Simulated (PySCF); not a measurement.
Single-point calculation, with input and output: MoH$_{3}$

The run: single-point calculation of MoH$_{3}$, multiplicity 4. Method and program: UKS-based B3LYP, Mo def2-TZVP with ECP28, H def2-TZVP; non-relativistic Hamiltonian with a scalar-relativistic core potential; density fitting (PySCF 2.14.0).

The geometry comes from this level: PBE0.

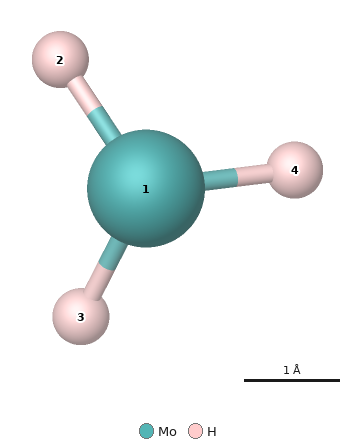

Figure 1. The structure (ball-and-stick view, seen on its broad side; atoms are numbered from 1 in the order of the input). Sticks mark near contacts.

## Input
```python
from pyscf import gto, scf, dft
mol = gto.M(atom='''
Mo    -0.000868     0.018541    -0.000465
H      0.076736    -0.558559     1.590923
H      1.367502    -0.558559    -0.816617
H     -1.359939    -0.684016    -0.729111''',
    basis={'Mo': 'def2-TZVP', 'H': 'def2-TZVP'},
    ecp={'Mo': 'def2-TZVP'},
    charge=0, spin=3)
mf = dft.UKS(mol, xc='B3LYP')
mf.grids.atom_grid = (75, 302)
aux = {'Mo': 'def2-universal-JKFIT', 'H': 'def2-universal-JKFIT'}
mf = mf.density_fit(auxbasis=aux)
mf.conv_tol = 1e-09
mf.diis_space = 10
mf.max_cycle = 60
mf.verbose = 4
mf.kernel()
```

The script is an equivalent of the set-up of the self-consistent field. The run itself was carried out by a driver, which started from the orbitals of the step before it where there was one and computed the further properties.

Hardware: 4 threads of Intel Xeon @ 2.90GHz (Ice Lake), 64 GiB of memory available, shared host.

Command:
```bash
OMP_NUM_THREADS=4 python axn.py task.json out
```

## What the program printed
```
init E= -69.9242519811701
  alpha nocc = 10  HOMO = -0.229428491778704  LUMO = -0.0579722959843889
  beta  nocc = 7  HOMO = -0.307467777385162  LUMO = -0.0718112637062949
  HOMO = -0.229428491779  LUMO = -0.0718112637063  gap/eV = 4.28898
cycle= 1 E= -69.9250530068215  delta_E= -0.000801  |g|= 0.0074  |ddm|= 0.0799
  alpha nocc = 10  HOMO = -0.234266586243312  LUMO = -0.0613750991870785
  beta  nocc = 7  HOMO = -0.310146206601018  LUMO = -0.0765072003756822
  HOMO = -0.234266586243  LUMO = -0.0765072003757  gap/eV = 4.29285
cycle= 2 E= -69.92502782432  delta_E= 2.52e-05  |g|= 0.0122  |ddm|= 0.0201
  alpha nocc = 10  HOMO = -0.231776816100731  LUMO = -0.0600511917693498
  beta  nocc = 7  HOMO = -0.308990097515649  LUMO = -0.0744048133647346
  HOMO = -0.231776816101  LUMO = -0.0744048133647  gap/eV = 4.28231
cycle= 3 E= -69.9251096110399  delta_E= -8.18e-05  |g|= 0.00171  |ddm|= 0.0111
  alpha nocc = 10  HOMO = -0.231722227231831  LUMO = -0.0601679122263571
  beta  nocc = 7  HOMO = -0.308819959077862  LUMO = -0.0745016177930582
  HOMO = -0.231722227232  LUMO = -0.0745016177931  gap/eV = 4.27819
cycle= 4 E= -69.9251135050158  delta_E= -3.89e-06  |g|= 0.000999  |ddm|= 0.00294
  alpha nocc = 10  HOMO = -0.231613719181029  LUMO = -0.0602055321765275
  beta  nocc = 7  HOMO = -0.308799785038237  LUMO = -0.0744696376517746
  HOMO = -0.231613719181  LUMO = -0.0744696376518  gap/eV = 4.27611
cycle= 5 E= -69.9251152736258  delta_E= -1.77e-06  |g|= 0.000589  |ddm|= 0.00217
  alpha nocc = 10  HOMO = -0.231707777272533  LUMO = -0.0603337426207636
  beta  nocc = 7  HOMO = -0.30875520249266  LUMO = -0.0746171898116263
  HOMO = -0.231707777273  LUMO = -0.0746171898116  gap/eV = 4.27465
cycle= 6 E= -69.9251159656089  delta_E= -6.92e-07  |g|= 7.65e-05  |ddm|= 0.00169
  alpha nocc = 10  HOMO = -0.23169962369563  LUMO = -0.0603393454822516
  beta  nocc = 7  HOMO = -0.308744324690543  LUMO = -0.0746145794799484
  HOMO = -0.231699623696  LUMO = -0.0746145794799  gap/eV = 4.27450
cycle= 7 E= -69.9251159833419  delta_E= -1.77e-08  |g|= 1.1e-05  |ddm|= 0.000275
  alpha nocc = 10  HOMO = -0.231699365913116  LUMO = -0.0603390479933444
  beta  nocc = 7  HOMO = -0.308739677848049  LUMO = -0.0746147309832645
  HOMO = -0.231699365913  LUMO = -0.0746147309833  gap/eV = 4.27449
cycle= 8 E= -69.9251159834913  delta_E= -1.49e-10  |g|= 1.72e-06  |ddm|= 2.12e-05
  alpha nocc = 10  HOMO = -0.231699606855679  LUMO = -0.060339157006371
  beta  nocc = 7  HOMO = -0.308740064061928  LUMO = -0.0746148940885036
  HOMO = -0.231699606856  LUMO = -0.0746148940885  gap/eV = 4.27449
```

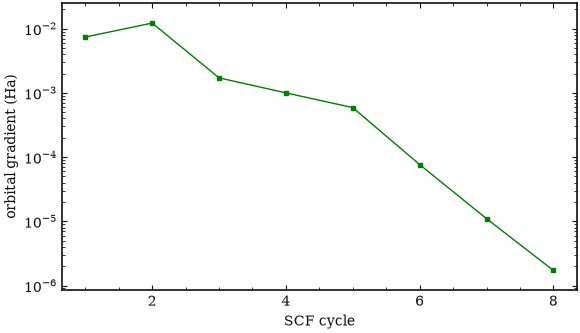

Figure 2. Convergence of the self-consistent field: orbital gradient against the SCF cycle. The residual falls almost steadily, with no more than small rises.

```
Extra cycle  E= -69.9251159834962  delta_E= -4.89e-12  |g|= 1.56e-06  |ddm|= 4.86e-06
converged SCF energy = -69.9251159834962  <S^2> = 3.7810849  2S+1 = 4.0155124
```

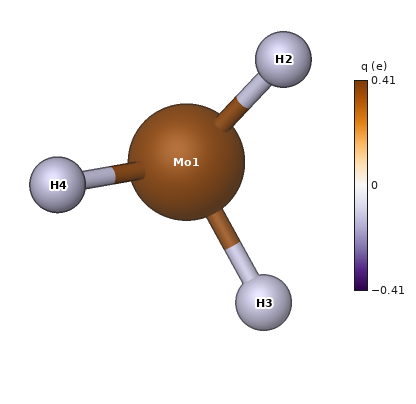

Figure 3. Mulliken charges, as the colour of each atom (ball-and-stick view, seen at an oblique angle; atoms are numbered from 1 in the order of the input; Mulliken charges depend strongly on the basis). By element: Mo +0.39 and H −0.13 e.

## Results in brief

- outcome: converged
- total energy: −69.925116 hartree
- ⟨S²⟩: 3.781
- dipole moment: 2.48 D
- wall time: 3 s (CPU time 10 s)
- peak memory: 0.65 GiB
